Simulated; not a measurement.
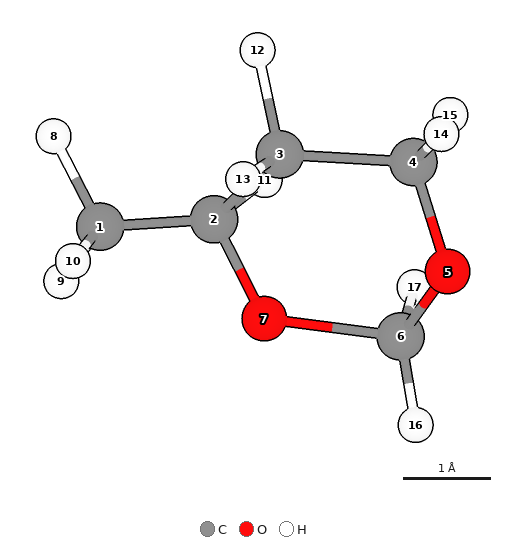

*The structure as given in the input (ball-and-stick view, seen at a tilt; atoms are numbered from 1 in the order of the input).*

Bond lengths as drawn: C–C 1.32 to 1.58 Å, C–H 0.99 to 1.27 Å and C–O 1.28 to 1.59 Å.

**Geometry relaxation of C$_{5}$H$_{10}$O$_{2}$ (part 1 of 2)**

- system: C$_{5}$H$_{10}$O$_{2}$ (4-methyl-1,3-dioxane), SMILES CC1CCOCO1
- method: r2SCAN50/def2-mTZVP, RKS

The atoms were displaced at random from an optimised geometry. Figures and captions count atoms from 1; the log counts them from 0 in places.

The input:
```yaml
crystal:
  periodic: [false, false, false]
  atoms:
    - symbol: C
      position_ang: [2.033927, 0.306216, -0.497658]
    - symbol: C
      position_ang: [0.861428, -0.025712, 0.009267]
    - symbol: C
      position_ang: [-0.295458, 1.045557, -0.064256]
    - symbol: C
      position_ang: [-1.629827, 0.453856, 0.477008]
    - symbol: O
      position_ang: [-2.050414, -0.510568, -0.337353]
    - symbol: C
      position_ang: [-1.071150, -1.670263, -0.162647]
    - symbol: O
      position_ang: [0.306673, -1.004160, -0.611761]
    - symbol: H
      position_ang: [2.590438, 1.136218, 0.135990]
    - symbol: H
      position_ang: [2.802503, -0.596543, -0.431528]
    - symbol: H
      position_ang: [1.981743, 0.610410, -1.440393]
    - symbol: H
      position_ang: [0.736914, -0.465366, 1.189906]
    - symbol: H
      position_ang: [0.014963, 1.903375, 0.779645]
    - symbol: H
      position_ang: [-0.248410, 1.463454, -0.965761]
    - symbol: H
      position_ang: [-2.325768, 1.223659, 0.098204]
    - symbol: H
      position_ang: [-1.728660, 0.305027, 1.465318]
    - symbol: H
      position_ang: [-1.274981, -2.417671, -0.858861]
    - symbol: H
      position_ang: [-0.831783, -1.877219, 0.926328]
basis:
  gaussian: {orbitals: def2-mTZVP}
relax: {}
hamiltonian: {xc: {name: r2SCAN50}}
```

Launch command:
```bash
dft run in.yaml --threads 4 --pin off --max-ram 12180MiB --events-out events.jsonl --progress --plain --runs-dir runs
```

What the program printed:
```
The last accepted step is kept in runs//last_step.txt (removed where the run ends without a failure and the disk answers)
Functional definition: r2SCAN50
  name "r2SCAN50"
  parameter a = 0.5
  parameter k0 = 0.174
  parameter k1 = 0.065
  parameter a1 = 4.9479
  exchange = (1 - a)*r2scan_x(k0 = k0, k1 = k1, a1 = a1) + a*exact_x
  correlation = r2scan_c
1783 factors; integrals over basis functions are off by at most 7.4e-4 eV
mean field evaluation 1: about -9424.0867 eV, gradient 6.3e1 eV
mean field evaluation 2: about -9423.1919 eV, gradient 6.8e1 eV
mean field evaluation 4: about -9432.5682 eV, gradient 3.4e0 eV
mean field evaluation 8: about -9432.8428 eV, gradient 1.7e-1 eV
mean field evaluation 16: about -9432.8429 eV, gradient 2.3e-4 eV
mean field -9432.84292945 eV, -346.6505838465 hartree, gradient 6.8e-5 eV, S^2 0.000000; 0 other end points of the search recorded, 0 dependent functions left out
the calculation of the forces begins
reference -9432.84293746 eV, -346.6505841412 hartree; 28, 28 occupied and 145, 145 virtual orbitals, 1783 factors
relax step   1: F+E_penalty+E_count = -9432.84292945 eV  Δ(F+E_penalty+E_count) = +0.000e0 eV  max|allowed force component| = 1.080e1 eV/Å  Δτ_max = 0.0000 Å  (29 SCF iters, accepted)
these checks for a lower state are left out or cut short: starts, cluster_reference, orbital_swaps, neighbouring_geometries, increment
1783 factors; integrals over basis functions are off by at most 8.5e-4 eV
mean field -9437.04371385 eV, -346.8049598260 hartree, gradient 4.9e-5 eV, S^2 0.000000; 0 other end points of the search recorded, 0 dependent functions left out
the calculation of the forces begins
reference -9437.04372188 eV, -346.8049601211 hartree; 28, 28 occupied and 145, 145 virtual orbitals, 1783 factors
relax step   2: F+E_penalty+E_count = -9437.04371385 eV  Δ(F+E_penalty+E_count) = -4.201e0 eV  max|allowed force component| = 4.047e0 eV/Å  Δτ_max = 0.1550 Å  (31 SCF iters, accepted)
these checks for a lower state are left out or cut short: starts, cluster_reference, orbital_swaps, neighbouring_geometries, increment
1783 factors; integrals over basis functions are off by at most 9.0e-4 eV
mean field evaluation 32: about -9437.5582 eV, gradient 8.0e-6 eV
mean field -9437.55817887 eV, -346.8238660668 hartree, gradient 3.8e-5 eV, S^2 0.000000; 0 other end points of the search recorded, 0 dependent functions left out
the calculation of the forces begins
reference -9437.55818689 eV, -346.8238663616 hartree; 28, 28 occupied and 145, 145 virtual orbitals, 1783 factors
relax step   3: F+E_penalty+E_count = -9437.55817887 eV  Δ(F+E_penalty+E_count) = -5.145e-1 eV  max|allowed force component| = 2.047e0 eV/Å  Δτ_max = 0.1402 Å  (31 SCF iters, accepted)
these checks for a lower state are left out or cut short: starts, cluster_reference, orbital_swaps, neighbouring_geometries, increment
1783 factors; integrals over basis functions are off by at most 8.7e-4 eV
mean field -9437.65655556 eV, -346.8274813435 hartree, gradient 4.1e-5 eV, S^2 0.000000; 0 other end points of the search recorded, 0 dependent functions left out
the calculation of the forces begins
reference -9437.65656352 eV, -346.8274816360 hartree; 28, 28 occupied and 145, 145 virtual orbitals, 1783 factors
relax step   4: F+E_penalty+E_count = -9437.65655556 eV  Δ(F+E_penalty+E_count) = -9.838e-2 eV  max|allowed force component| = 1.598e0 eV/Å  Δτ_max = 0.1999 Å  (30 SCF iters, accepted)
these checks for a lower state are left out or cut short: starts, cluster_reference, orbital_swaps, neighbouring_geometries, increment
1783 factors; integrals over basis functions are off by at most 9.1e-4 eV
mean field -9437.71744148 eV, -346.8297188597 hartree, gradient 3.7e-5 eV, S^2 0.000000; 0 other end points of the search recorded, 0 dependent functions left out
the calculation of the forces begins
reference -9437.71744947 eV, -346.8297191535 hartree; 28, 28 occupied and 145, 145 virtual orbitals, 1783 factors
relax step   5: F+E_penalty+E_count = -9437.71744148 eV  Δ(F+E_penalty+E_count) = -6.089e-2 eV  max|allowed force component| = 4.369e-1 eV/Å  Δτ_max = 0.1677 Å  (30 SCF iters, accepted)
these checks for a lower state are left out or cut short: starts, cluster_reference, orbital_swaps, neighbouring_geometries, increment
1783 factors; integrals over basis functions are off by at most 9.0e-4 eV
mean field -9437.73424654 eV, -346.8303364344 hartree, gradient 4.7e-5 eV, S^2 0.000000; 0 other end points of the search recorded, 0 dependent functions left out
the calculation of the forces begins
reference -9437.73425453 eV, -346.8303367280 hartree; 28, 28 occupied and 145, 145 virtual orbitals, 1783 factors
relax step   6: F+E_penalty+E_count = -9437.73424654 eV  Δ(F+E_penalty+E_count) = -1.681e-2 eV  max|allowed force component| = 5.190e-2 eV/Å  Δτ_max = 0.0589 Å  (30 SCF iters, accepted)
these checks for a lower state are left out or cut short: starts, cluster_reference, orbital_swaps, neighbouring_geometries, increment
1783 factors; integrals over basis functions are off by at most 8.9e-4 eV
mean field -9437.73465280 eV, -346.8303513640 hartree, gradient 4.7e-5 eV, S^2 0.000000; 0 other end points of the search recorded, 0 dependent functions left out
the calculation of the forces begins
reference -9437.73466078 eV, -346.8303516574 hartree; 28, 28 occupied and 145, 145 virtual orbitals, 1783 factors
relax step   7: F+E_penalty+E_count = -9437.73465280 eV  Δ(F+E_penalty+E_count) = -4.063e-4 eV  max|allowed force component| = 2.665e-2 eV/Å  Δτ_max = 0.0237 Å  (31 SCF iters, accepted)
these checks for a lower state are left out or cut short: starts, cluster_reference, orbital_swaps, neighbouring_geometries, increment
1783 factors; integrals over basis functions are off by at most 8.9e-4 eV
mean field evaluation 64: about -9437.7348 eV, gradient 4.1e-4 eV
mean field -9437.73479065 eV, -346.8303564298 hartree, gradient 1.7e-5 eV, S^2 0.000000; 0 other end points of the search recorded, 0 dependent functions left out
the calculation of the forces begins
reference -9437.73479863 eV, -346.8303567232 hartree; 28, 28 occupied and 145, 145 virtual orbitals, 1783 factors
relax step   8: F+E_penalty+E_count = -9437.73479065 eV  Δ(F+E_penalty+E_count) = -1.378e-4 eV  max|allowed force component| = 9.636e-3 eV/Å  Δτ_max = 0.0074 Å  (24 SCF iters, accepted)
```

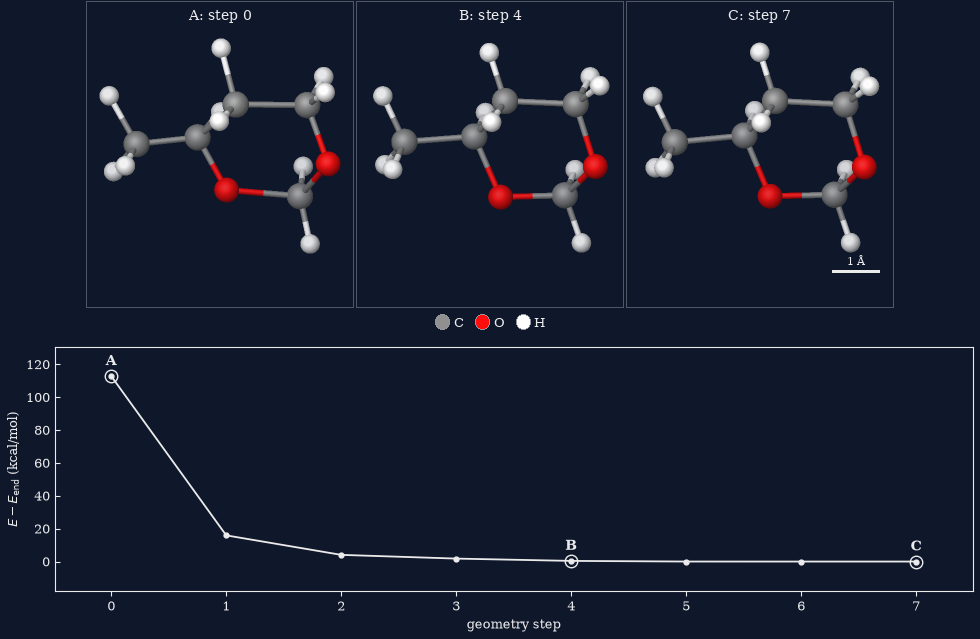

*Frames of the relaxation (ball-and-stick view, seen at a tilt) above the curves, on which the letters mark them (the first geometry is step 0 here and step 1 in the log).*

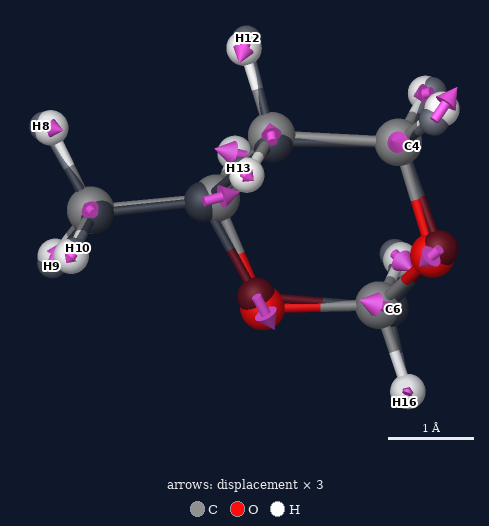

*Start (faint) and end (solid) with the displacements as pink arrows, magnified 3 times (ball-and-stick view, seen at a tilt). The two geometries are laid on each other by the best rigid fit.*

The largest moves after the best rigid fit, 0.17 Å, are those of O7 and H14. Largest moves by element: O 0.17 Å, H 0.16 Å, C 0.16 Å. Distances before and after: C6–O7 1.595 → 1.382 Å, C1–C2 1.320 → 1.498 Å, C2–H11 1.266 → 1.094 Å, C3–H12 1.243 → 1.085 Å. Among the angles that change: H16–C6–H17 123.5° → 110.0°, C3–C4–H14 99.0° → 111.9°, C1–C2–H11 122.2° → 109.6°. The energy falls by 112.8 kcal/mol in 7 geometry steps. The largest force component goes from 11 to 0.0096 eV/Å. (Atoms are counted from 1 in the order of the input.)

```
1783 factors; integrals over basis functions are off by at most 8.9e-4 eV
mean field -9437.73479065 eV, -346.8303564298 hartree, gradient 1.7e-5 eV, S^2 0.000000; 1 other end points of the search recorded, 0 dependent functions left out
the calculation of the forces begins
reference -9437.73479863 eV, -346.8303567232 hartree; 28, 28 occupied and 145, 145 virtual orbitals, 1783 factors
Total energy: -9437.73479863 eV, -346.8303567232 hartree
Atom 0 at     2.089740     0.300541    -0.435605 Å, force    -0.000801     0.001646    -0.000739 eV/Å
Atom 1 at     0.740545    -0.066343     0.102651 Å, force     0.001017    -0.002573     0.001167 eV/Å
Atom 2 at    -0.264166     1.060401     0.027615 Å, force     0.001462     0.000675    -0.000310 eV/Å
Atom 3 at    -1.626763     0.539227     0.409134 Å, force     0.000850    -0.001380    -0.002876 eV/Å
Atom 4 at    -1.947171    -0.590143    -0.356319 Å, force     0.004062    -0.000486     0.002929 eV/Å
Atom 5 at    -0.984606    -1.572014    -0.216627 Å, force    -0.000574    -0.000802     0.000786 eV/Å
Atom 6 at     0.264228    -1.162028    -0.643277 Å, force    -0.009636    -0.000310     0.004802 eV/Å
Atom 7 at     2.509577     1.128632     0.122774 Å, force     0.001218     0.000105     0.000320 eV/Å
Atom 8 at     2.766960    -0.541114    -0.369415 Å, force    -0.000006     0.000222     0.001113 eV/Å
Atom 9 at     2.009638     0.590843    -1.476082 Å, force     0.000143     0.000513    -0.000699 eV/Å
Atom 10 at     0.835177    -0.379557     1.146962 Å, force     0.000080    -0.001947    -0.001735 eV/Å
Atom 11 at     0.029165     1.872665     0.684806 Å, force    -0.003089     0.001922     0.000554 eV/Å
Atom 12 at    -0.293078     1.439420    -0.988887 Å, force     0.000001     0.000236    -0.001759 eV/Å
Atom 13 at    -2.403175     1.271578     0.234276 Å, force     0.002948    -0.002424    -0.000081 eV/Å
Atom 14 at    -1.644493     0.276988     1.469236 Å, force     0.000475    -0.000115     0.001038 eV/Å
Atom 15 at    -1.280583    -2.407437    -0.832714 Å, force     0.001963     0.002102    -0.000532 eV/Å
Atom 16 at    -0.928857    -1.881388     0.832921 Å, force    -0.000114     0.002616    -0.003978 eV/Å
Dipole moment:     0.140830     0.237273     0.343599 e Å
```

The run behind this (17 atoms in its input) took 64 s of wall time on 4 threads of Intel Xeon Platinum 8259CL (Skylake/Cascade Lake). The host was shared, so the time is rough. The program was a development build.
